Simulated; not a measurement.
# ClH5HfN2O: molecular dynamics

The plan is to follow the molecule's vibrations and see whether its bonds hold. The start is relaxed first. Runs: 150 steps of 0.5 fs under a Nosé-Hoover thermostat at 3000 K; 150 steps of 0.25 fs at constant energy, with velocities drawn for 400 K.

Method: RKS PBE/def2-SVP.

## (1) The system as given

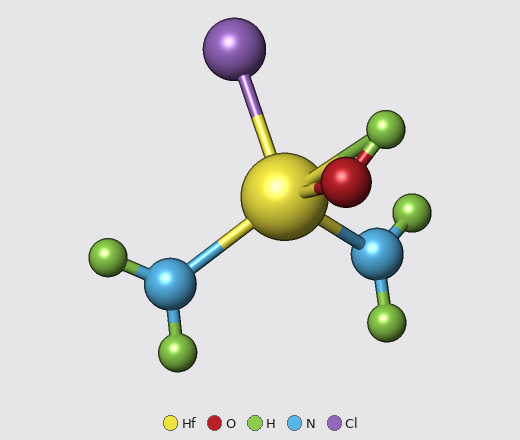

Start, viewed from a free direction; hafnium yellow, oxygen red, hydrogen green, nitrogen blue, chlorine purple.

Coordinates:

```xyz
10

Hf    0.0000    0.0000    0.0000
O     0.0000    0.0000    2.0700
H    -0.9095   -0.2814    2.4071
N     2.0840    0.0000   -0.7359
H     2.5823   -0.9180   -0.9166
H     2.5853    0.9180   -0.9082
N    -1.0409    1.8034   -0.7359
H    -2.0610    1.7482   -1.0186
H    -0.5204    2.7241   -0.8065
Cl   -1.1869   -2.0563   -0.8392
```

## (2) Preparing the start

File input.yaml:

```yaml
crystal:
  periodic: [false, false, false]
  atoms:
    - { symbol: Hf, position_ang: [0.0, 0.0, 0.0] }
    - { symbol: O, position_ang: [0.0, 0.0, 2.07] }
    - { symbol: H, position_ang: [-0.9095, -0.2814, 2.4071] }
    - { symbol: "N", position_ang: [2.084, 0.0, -0.7359] }
    - { symbol: H, position_ang: [2.5823, -0.918, -0.9166] }
    - { symbol: H, position_ang: [2.5853, 0.918, -0.9082] }
    - { symbol: "N", position_ang: [-1.0409, 1.8034, -0.7359] }
    - { symbol: H, position_ang: [-2.061, 1.7482, -1.0186] }
    - { symbol: H, position_ang: [-0.5204, 2.7241, -0.8065] }
    - { symbol: Cl, position_ang: [-1.1869, -2.0563, -0.8392] }
basis:
  gaussian: { orbitals: def2-SVP }
hamiltonian:
  xc: pbe
relax:
  f_tol: 0.02
  max_steps: 40
```

Started as:

```console
$ dft run input.yaml --threads 2 --pin off --max-ram 3072MiB --backend cpu --events-out ev --progress --plain --runs-dir out
```

The program printed (excerpt; [...] marks lines left out):

```text
Warning: RAYON_NUM_THREADS=2 ignored (pool sized by the plan → 2); use --threads N
[...]
Functional definition: PBE
[...]
1286 factors; their error is unknown
[...]
mean field -18924.65593002 eV, -695.4682778357 hartree, gradient 5.0e-5 eV, S^2 0.000000; 0 other end points of the search recorded, 0 dependent functions left out
[...]
reference -18924.65601227 eV, -695.4682808585 hartree; 28, 28 occupied and 89, 89 virtual orbitals, 1286 factors
relax step   1: F+E_penalty+E_count = -18924.65593002 eV  Δ(F+E_penalty+E_count) = +0.000e0 eV  max|allowed force component| = 2.182e0 eV/Å  Δτ_max = 0.0000 Å  (30 SCF iters, accepted)
[...]
relax step   4: F+E_penalty+E_count = -18925.70311317 eV  Δ(F+E_penalty+E_count) = -3.576e-2 eV  max|allowed force component| = 1.460e0 eV/Å  Δτ_max = 0.1574 Å  (35 SCF iters, accepted)
[...]
relax step   7: F+E_penalty+E_count = -18925.87637834 eV  Δ(F+E_penalty+E_count) = -3.658e-2 eV  max|allowed force component| = 4.775e-1 eV/Å  Δτ_max = 0.2000 Å  (33 SCF iters, accepted)
[...]
relax step  10: F+E_penalty+E_count = -18925.93529706 eV  Δ(F+E_penalty+E_count) = -1.291e-2 eV  max|allowed force component| = 1.423e-1 eV/Å  Δτ_max = 0.1916 Å  (33 SCF iters, accepted)
[...]
relax step  11: F+E_penalty+E_count = -18925.93681604 eV  Δ(F+E_penalty+E_count) = -1.519e-3 eV  max|allowed force component| = 6.053e-1 eV/Å  Δτ_max = 0.0777 Å  (29 SCF iters, accepted)
[...]
relax step  12: F+E_penalty+E_count = -18925.94317782 eV  Δ(F+E_penalty+E_count) = -6.362e-3 eV  max|allowed force component| = 2.332e-1 eV/Å  Δτ_max = 0.1999 Å  (34 SCF iters, accepted)
[...]
1286 factors; their error is unknown
mean field -18925.94719849 eV, -695.5157310766 hartree, gradient 1.5e-5 eV, S^2 0.000000; 0 other end points of the search recorded, 0 dependent functions left out
[...]
reference -18925.94728228 eV, -695.5157341560 hartree; 28, 28 occupied and 89, 89 virtual orbitals, 1286 factors
```

## (3) More of the same log: start relaxed

The log, continued (excerpt; [...] marks lines left out):

```text
relax step  13: F+E_penalty+E_count = -18925.94719849 eV  Δ(F+E_penalty+E_count) = -4.021e-3 eV  max|allowed force component| = 1.458e-1 eV/Å  Δτ_max = 0.0301 Å  (31 SCF iters, accepted)
[...]
relax step  15: F+E_penalty+E_count = -18925.95936790 eV  Δ(F+E_penalty+E_count) = -4.989e-3 eV  max|allowed force component| = 3.065e-1 eV/Å  Δτ_max = 0.0751 Å  (29 SCF iters, accepted)
[...]
relax step  17: F+E_penalty+E_count = -18925.96420742 eV  Δ(F+E_penalty+E_count) = -2.095e-3 eV  max|allowed force component| = 8.968e-2 eV/Å  Δτ_max = 0.1015 Å  (30 SCF iters, accepted)
[...]
relax step  19: F+E_penalty+E_count = -18925.96577240 eV  Δ(F+E_penalty+E_count) = -1.565e-3 eV  max|allowed force component| = 2.640e-2 eV/Å  Δτ_max = 0.0230 Å  (31 SCF iters, accepted)
[...]
Atom 0 at    -0.162708    -0.036642    -0.070571 Å, force    -0.012831    -0.000392    -0.001719 eV/Å
Atom 1 at    -0.321357    -0.014846     1.863771 Å, force     0.003871     0.003499    -0.001336 eV/Å
Atom 2 at     0.066136    -0.092800     2.746883 Å, force    -0.000519    -0.001927    -0.003839 eV/Å
Atom 3 at     1.791386    -0.022815    -0.660169 Å, force     0.003365     0.010754     0.005472 eV/Å
Atom 4 at     2.444372    -0.805894    -0.530822 Å, force    -0.000270     0.004578    -0.005697 eV/Å
Atom 5 at     2.305523     0.749564    -1.097297 Å, force     0.000058    -0.011562     0.003766 eV/Å
Atom 6 at    -0.938652     1.715997    -0.752891 Å, force     0.011571     0.001473    -0.004169 eV/Å
Atom 7 at    -1.170215     1.903686    -1.736651 Å, force    -0.002089    -0.000923     0.006909 eV/Å
Atom 8 at    -1.273803     2.505226    -0.189197 Å, force    -0.003055    -0.001838    -0.000760 eV/Å
Atom 9 at    -1.207782    -1.963475    -1.056856 Å, force    -0.000102    -0.003661     0.001373 eV/Å
Dipole moment:     0.419496     0.529851     0.237261 e Å
```

Run time: 68 s. Hardware: 2 threads of Arm Neoverse V1, shared host; peak memory 0.16 GiB.

Relaxation path:

| step | energy from step 1 (eV) | largest force component (eV/Å) |
| --- | --- | --- |
| 1 | 0.0000 | 2.1820 |
| 2 | -0.8959 | 1.2990 |
| 3 | -1.0114 | 1.7447 |
| 4 | -1.0472 | 1.4596 |
| 5 | -1.1439 | 0.1548 |
| 6 | -1.1839 | 0.1847 |
| 7 | -1.2204 | 0.4775 |
| 8 | -1.2514 | 0.6682 |
| 9 | -1.2665 | 0.3704 |
| 10 | -1.2794 | 0.1423 |
| 11 | -1.2809 | 0.6053 |
| 12 | -1.2872 | 0.2332 |
| 13 | -1.2913 | 0.1458 |
| 14 | -1.2984 | 0.1024 |
| 15 | -1.3034 | 0.3065 |
| 16 | -1.3062 | 0.1919 |
| 17 | -1.3083 | 0.0897 |
| 18x | -1.3027 | 0.8199 |
| 19 | -1.3098 | 0.0264 |
| 20 | -1.3109 | 0.0360 |
| 21 | -1.3113 | 0.0348 |
| 22 | -1.3114 | 0.0128 |

Step 1 is the start. 1 step was tried and not accepted (18; marked x where the table lists them).

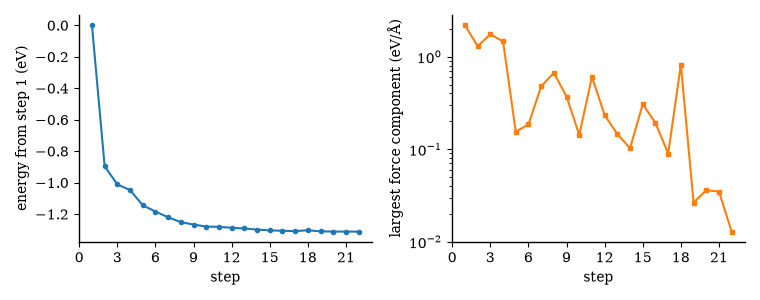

Energy and largest force along the relaxation.

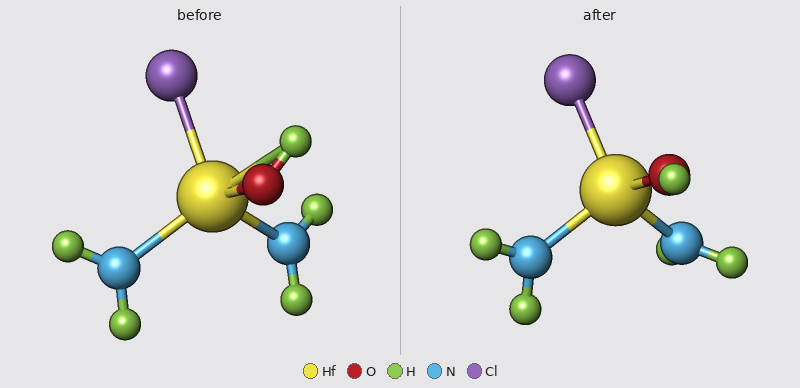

The structure before (left) and after (right), drawn at the same scale.

After: Bond lengths: Hf1–O2 1.941 Å, O2–H3 0.968 Å, Hf1–N4 2.041 Å, N4–H5 1.028 Å, N4–H6 1.026 Å, Hf1–N7 2.035 Å, N7–H8 1.028 Å, N7–H9 1.026 Å, Hf1–Cl10 2.404 Å. Angles: Hf1–O2–H3 151.2°, O2–Hf1–N4 111.5°, O2–Hf1–N7 107.1°, O2–Hf1–Cl10 112.5°, N4–Hf1–N7 105.2°, N4–Hf1–Cl10 107.6°, N7–Hf1–Cl10 112.8°, Hf1–N4–H5 124.5°, Hf1–N4–H6 127.5°, H5–N4–H6 108.0°, Hf1–N7–H8 124.3°, Hf1–N7–H9 127.1°, H8–N7–H9 108.2°.

## (4) Run 1

150 steps of 0.5 fs under a Nosé-Hoover thermostat at 3000 K, from the relaxed start.

File input.yaml:

```yaml
crystal:
  periodic: [false, false, false]
  atoms:
    - { symbol: Hf, position_ang: [-0.162708, -0.036642, -0.070571] }
    - { symbol: O, position_ang: [-0.321357, -0.014846, 1.863771] }
    - { symbol: H, position_ang: [0.066136, -0.0928, 2.746883] }
    - { symbol: "N", position_ang: [1.791386, -0.022815, -0.660169] }
    - { symbol: H, position_ang: [2.444372, -0.805894, -0.530822] }
    - { symbol: H, position_ang: [2.305523, 0.749564, -1.097297] }
    - { symbol: "N", position_ang: [-0.938652, 1.715997, -0.752891] }
    - { symbol: H, position_ang: [-1.170215, 1.903686, -1.736651] }
    - { symbol: H, position_ang: [-1.273803, 2.505226, -0.189197] }
    - { symbol: Cl, position_ang: [-1.207782, -1.963475, -1.056856] }
basis:
  gaussian: { orbitals: def2-SVP }
hamiltonian:
  xc: pbe
md:
  timestep: 0.5
  n_steps: 150
  ensemble: nvt_nose_hoover
  temperature: 3000.0
  initial_velocities: maxwell_boltzmann
  seed: 19394
  nose_hoover: { tau: 20.0, chain_length: 5 }
```

Started as:

```console
$ dft run input.yaml --threads 2 --pin off --max-ram 3072MiB --backend cpu --events-out ev --progress --plain --runs-dir out
```

The program printed (excerpt; [...] marks lines left out):

```text
Warning: RAYON_NUM_THREADS=2 ignored (pool sized by the plan → 2); use --threads N
[...]
[... 1 set-up line as earlier in the session ...]
[...]
1286 factors; their error is unknown
[...]
mean field -18925.96739748 eV, -695.5164733760 hartree, gradient 2.4e-5 eV, S^2 0.000000; 0 other end points of the search recorded, 0 dependent functions left out
[...]
reference -18925.96748084 eV, -695.5164764393 hartree; 28, 28 occupied and 89, 89 virtual orbitals, 1286 factors
md step     0: t =     0.00 fs  T =  3000.0 K  F+E_penalty+E_count = -18925.96739748 eV  E_kin = 3.102240 eV  conserved = -18922.86515751 eV  (30 SCF iters)
[...]
md step    18: t =     9.00 fs  T =  2091.7 K  F+E_penalty+E_count = -18924.96252976 eV  E_kin = 2.162988 eV  conserved = -18922.86286212 eV  (31 SCF iters)
[...]
md step    36: t =    18.00 fs  T =  1152.7 K  F+E_penalty+E_count = -18923.72055446 eV  E_kin = 1.191935 eV  conserved = -18922.85878812 eV  (32 SCF iters)
[...]
md step    54: t =    27.00 fs  T =  2744.2 K  F+E_penalty+E_count = -18924.54257124 eV  E_kin = 2.837756 eV  conserved = -18922.85964109 eV  (31 SCF iters)
[...]
md step    72: t =    36.00 fs  T =  3048.7 K  F+E_penalty+E_count = -18924.09214409 eV  E_kin = 3.152579 eV  conserved = -18922.85959112 eV  (31 SCF iters)
md step    73: t =    36.50 fs  T =  3050.4 K  F+E_penalty+E_count = -18924.07424694 eV  E_kin = 3.154405 eV  conserved = -18922.85906374 eV  (31 SCF iters)
md step    74: t =    37.00 fs  T =  3041.7 K  F+E_penalty+E_count = -18924.04675554 eV  E_kin = 3.145320 eV  conserved = -18922.85854629 eV  (30 SCF iters)
```

## (5) More of the same log: dynamics from the start

Output, continued (excerpt; [...] marks lines left out):

```text
md step    75: t =    37.50 fs  T =  3026.1 K  F+E_penalty+E_count = -18924.01404547 eV  E_kin = 3.129211 eV  conserved = -18922.85862060 eV  (31 SCF iters)
[...]
md step    94: t =    47.00 fs  T =  2075.9 K  F+E_penalty+E_count = -18922.79874772 eV  E_kin = 2.146624 eV  conserved = -18922.85835295 eV  (32 SCF iters)
[...]
md step   113: t =    56.50 fs  T =  2483.1 K  F+E_penalty+E_count = -18922.83258305 eV  E_kin = 2.567737 eV  conserved = -18922.85625680 eV  (32 SCF iters)
[...]
md step   132: t =    66.00 fs  T =  3691.0 K  F+E_penalty+E_count = -18923.30853379 eV  E_kin = 3.816755 eV  conserved = -18922.85381495 eV  (32 SCF iters)
[...]
md step   149: t =    74.50 fs  T =  3646.9 K  F+E_penalty+E_count = -18922.93145398 eV  E_kin = 3.771220 eV  conserved = -18922.86140829 eV  (32 SCF iters)
[...]
Atom 0 at    -0.330388     0.034013    -0.047054 Å, force     3.756918    -2.075711    -1.074149 eV/Å
Atom 1 at     0.390778    -0.297181     1.849851 Å, force    -1.618645     2.684360     0.516775 eV/Å
Atom 2 at     0.244608     0.524678     2.465590 Å, force     0.432029    -1.867738    -1.089740 eV/Å
Atom 3 at     1.637295    -0.657036    -0.757277 Å, force    -0.845926     4.020899     4.230834 eV/Å
Atom 4 at     1.916080    -0.076243     0.295371 Å, force    -0.081620    -1.500850    -3.234680 eV/Å
Atom 5 at     2.150768    -1.511871    -0.504958 Å, force    -0.384777    -0.446646    -0.176094 eV/Å
Atom 6 at    -0.416113     2.018556    -0.866250 Å, force    -1.922988    -4.119934     1.525640 eV/Å
Atom 7 at    -1.232588     2.582854    -0.697853 Å, force     0.084651     1.202763    -0.218382 eV/Å
Atom 8 at     0.498474     2.320432    -1.022536 Å, force     1.790168     1.841611    -0.623040 eV/Å
Atom 9 at    -0.864786    -2.048804    -1.124001 Å, force    -1.209810     0.261246     0.142837 eV/Å
Dipole moment:    -0.303767     0.755997     0.600617 e Å
```

Wall time 6.7 min (2 threads of Arm Neoverse V1, shared host); peak memory 0.16 GiB.

## (6) Frames and traces

The trajectory, every 6 steps (energies from step 0):

| time (fs) | T (K) | potential energy change (meV/atom) | conserved energy change (meV/atom) |
| --- | --- | --- | --- |
| 0.0 | 3000 | 0.0 | 0.00 |
| 3.0 | 2520 | 50.4 | 0.51 |
| 6.0 | 2306 | 74.2 | 0.25 |
| 9.0 | 2092 | 100.5 | 0.23 |
| 12.0 | 1536 | 164.9 | 0.53 |
| 15.0 | 1260 | 201.8 | 0.40 |
| 18.0 | 1153 | 224.7 | 0.64 |
| 21.0 | 1569 | 199.7 | 0.45 |
| 24.0 | 2017 | 181.3 | 0.63 |
| 27.0 | 2744 | 142.5 | 0.55 |
| 30.0 | 3263 | 125.0 | 0.53 |
| 33.0 | 3057 | 172.2 | 0.80 |
| 36.0 | 3049 | 187.5 | 0.56 |
| 39.0 | 2889 | 213.9 | 0.59 |
| 42.0 | 2358 | 275.7 | 0.70 |
| 45.0 | 2210 | 297.6 | 0.61 |
| 48.0 | 1949 | 332.8 | 0.62 |
| 51.0 | 1599 | 378.1 | 0.79 |
| 54.0 | 1880 | 360.7 | 0.77 |
| 57.0 | 2637 | 301.1 | 0.75 |
| 60.0 | 3291 | 258.6 | 0.61 |
| 63.0 | 3507 | 262.1 | 0.98 |
| 66.0 | 3691 | 265.9 | 1.13 |
| 69.0 | 4077 | 243.3 | 0.77 |
| 72.0 | 3688 | 295.1 | 0.98 |
| 75.0 | 3634 | 305.6 | 0.40 |

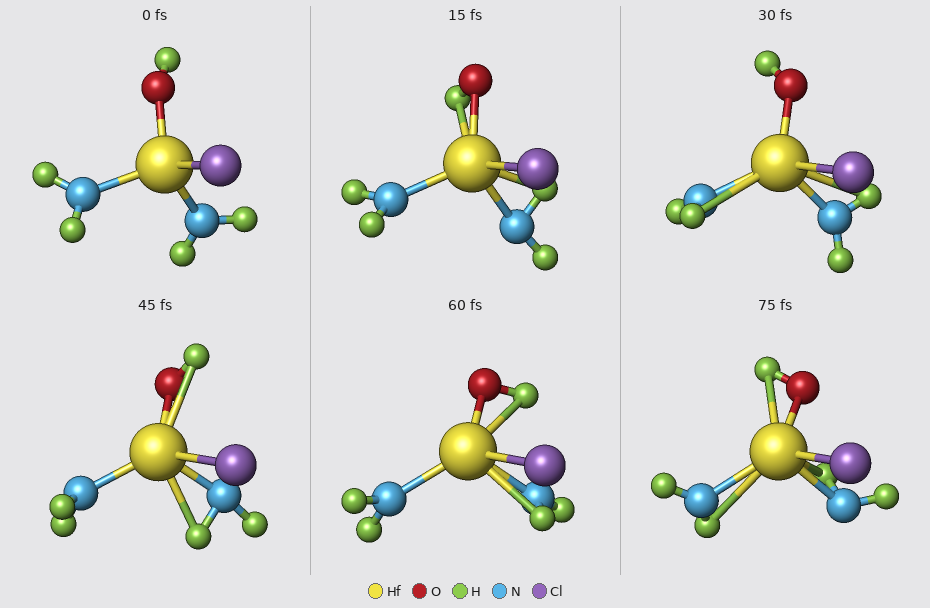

Six frames of the run, seen from a chosen angle. Sticks join atoms within a bonding distance in each frame.

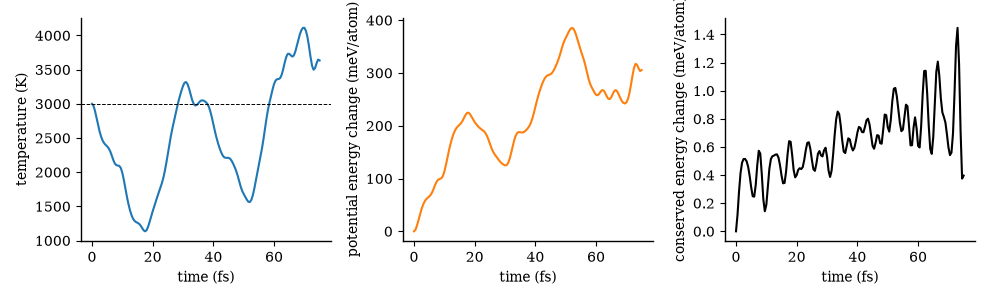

Time series of the run, each on its own scale. The dashed line is the set temperature.

## (7) Positions and forces

Extended XYZ, with forces in eV/Å:

```xyz
10
time_fs=9.5 T=2060 dE=1.0465
Hf   -0.181   -0.007   -0.052    0.444   -0.048   -1.636
O    -0.312   -0.136    1.976    0.286    0.342   -1.605
H     0.391    0.439    2.322    0.199    0.070    0.654
N     1.802   -0.088   -0.805   -2.797   -0.146    1.650
H     1.866   -0.929   -0.220    0.696   -0.894    0.241
H     2.717   -0.029   -1.209    0.680    0.549   -0.578
N    -0.895    1.803   -0.815    0.696   -2.384    1.006
H    -1.318    1.891   -1.734   -0.187    0.528   -0.250
H    -0.913    2.601   -0.197   -0.367    0.874   -0.070
Cl   -1.151   -2.057   -1.110    0.351    1.109    0.588
10
time_fs=19.0 T=1276 dE=2.1669
Hf   -0.199    0.022   -0.041    0.361   -1.556   -1.977
O    -0.249   -0.214    2.034   -0.206   -0.174   -2.474
H     0.273    0.595    2.042    0.801    1.077    1.354
N     1.743   -0.213   -0.862   -2.547    1.261    1.005
H     1.685   -0.982   -0.231    0.164   -2.163    1.710
H     2.594   -0.548   -1.272    1.057    0.613   -1.168
N    -0.832    1.821   -0.829   -0.065   -0.853    0.539
H    -1.443    2.087   -1.588   -0.655   -0.855   -1.167
H    -0.711    2.769   -0.522    0.757    0.995    1.272
Cl   -1.084   -2.128   -1.153    0.334    1.655    0.905
10
time_fs=28.0 T=2943 dE=1.3460
Hf   -0.217    0.049   -0.036   -0.155   -2.433   -0.386
O    -0.142   -0.242    1.983    0.178    0.803   -1.331
H     0.063    0.508    2.577   -0.073   -0.271    0.135
N     1.587   -0.408   -0.812    0.730    1.357   -1.419
H     1.861   -1.182   -0.253    0.663   -1.550    1.165
H     2.259   -0.466   -1.631   -1.126    0.583    0.929
N    -0.779    1.858   -0.822    0.434   -3.851    1.676
H    -1.459    1.787   -1.524   -1.375    0.834   -1.737
H    -0.310    2.667   -0.584    0.854    2.933    0.118
Cl   -1.000   -2.169   -1.179   -0.130    1.595    0.849
10
time_fs=37.5 T=3026 dE=1.9534
Hf   -0.240    0.069   -0.032   -0.436   -4.159    0.907
O     0.006   -0.198    1.886   -0.577    0.203    0.085
H    -0.342   -0.365    2.779    0.225    0.109   -0.178
N     1.434   -0.657   -0.733    0.056    2.710   -0.646
H     2.169   -1.286   -0.437    0.621   -0.014   -0.619
H     1.404   -0.058   -1.619    1.399   -1.473    0.624
N    -0.703    1.861   -0.784   -0.288   -0.636    0.489
H    -1.347    1.941   -1.529   -1.913   -0.319   -1.418
H    -0.188    2.661   -0.984    1.913    2.393    0.132
Cl   -0.899   -2.180   -1.190   -1.000    1.188    0.624
10
time_fs=47.0 T=2076 dE=3.1686
Hf   -0.267    0.071   -0.026    0.162   -1.997   -1.633
O     0.115   -0.149    1.853   -0.866   -0.455    0.909
H    -0.249   -1.074    1.907    0.504    0.220    0.707
N     1.363   -0.833   -0.649    2.173    3.711   -3.495
H     2.284   -1.004   -1.080    0.604   -0.862    1.342
H     1.214   -0.236   -1.633   -0.540   -1.126    1.781
N    -0.627    1.950   -0.817   -0.478   -2.619    1.825
H    -1.440    1.999   -1.384   -1.462    0.320   -1.060
H     0.005    2.620   -1.106    1.942    2.338   -0.804
Cl   -0.817   -2.164   -1.186   -2.039    0.469    0.428
10
time_fs=56.0 T=2345 dE=3.2429
Hf   -0.294    0.064   -0.025    1.446   -0.198   -1.733
O     0.167   -0.162    1.866   -0.106   -0.702   -0.688
H     0.538   -1.030    1.498    0.304    0.246    1.528
N     1.433   -0.861   -0.657    0.306    2.277   -1.920
H     2.479   -1.010   -0.887   -1.979    0.539    0.459
H     0.801   -0.805   -1.618    2.714   -0.786    1.552
N    -0.552    2.034   -0.868   -0.749   -4.731    2.405
H    -1.474    2.174   -1.206   -1.258    0.925   -0.824
H     0.124    2.684   -1.081    1.879    2.431   -0.914
Cl   -0.780   -2.135   -1.173   -2.557   -0.001    0.136
10
time_fs=65.5 T=3709 dE=2.6037
Hf   -0.318    0.053   -0.033    2.835   -1.465   -1.109
O     0.244   -0.243    1.851    0.727    0.650   -0.033
H     1.162   -0.276    2.258   -1.483   -0.009   -0.521
N     1.509   -0.754   -0.717    2.615   -2.708   -0.221
H     2.492   -0.915   -0.248   -1.998    1.335   -0.384
H     1.567   -1.768   -1.249   -0.860    3.304    1.198
N    -0.478    2.034   -0.876   -1.251   -2.475    1.157
H    -1.253    2.649   -1.079   -2.044   -0.342    0.193
H     0.113    2.763   -1.141    3.223    1.235   -0.544
Cl   -0.799   -2.098   -1.152   -1.764    0.476    0.267
10
time_fs=75.0 T=3634 dE=3.0561
Hf   -0.330    0.034   -0.047    3.757   -2.076   -1.074
O     0.391   -0.297    1.850   -1.619    2.684    0.517
H     0.245    0.525    2.466    0.432   -1.868   -1.090
N     1.637   -0.657   -0.757   -0.846    4.021    4.231
H     1.916   -0.076    0.295   -0.082   -1.501   -3.235
H     2.151   -1.512   -0.505   -0.385   -0.447   -0.176
N    -0.416    2.019   -0.866   -1.923   -4.120    1.526
H    -1.233    2.583   -0.698    0.085    1.203   -0.218
H     0.498    2.320   -1.022    1.790    1.842   -0.623
Cl   -0.865   -2.049   -1.124   -1.210    0.261    0.143
```

Reading of run 1. Against a set 3000 K the second half averages 2853 K, going from 3026 to 3634 K over that half. The conserved energy strays from its start by at most 1.45 meV/atom, 0.5 % of the mean kinetic energy, which is good for a step of 0.5 fs. The bonding pattern survives the run.

(Continued in part 2 of 2.)
